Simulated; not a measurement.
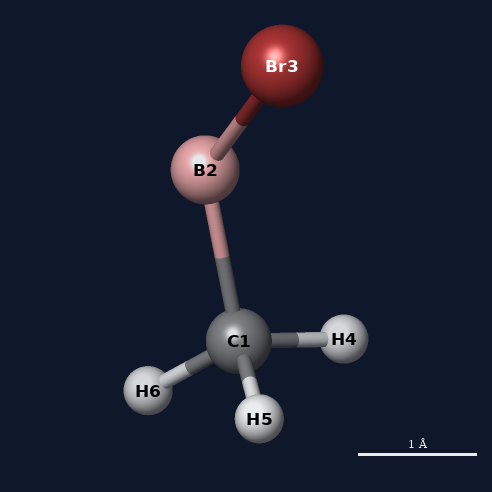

(Drawn from a calculation with the program.)

Numbered structure. Charge 0, doublet. Geometry: moved along internal coordinates away from the minimum.

Estimate the angles B2–C1–H4, B2–C1–H5, B2–C1–H6, H4–C1–H5, H4–C1–H6, H5–C1–H6, C1–B2–Br3.

```csv
angle,degrees
B2–C1–H4,106.3
B2–C1–H5,113.4
B2–C1–H6,112.9
H4–C1–H5,107.1
H4–C1–H6,106.6
H5–C1–H6,109.9
C1–B2–Br3,126.3
```

Run time: the run behind this (6 atoms in its input) took 0.8 s of wall time on 4 threads (processor not recorded). The program was a development build.
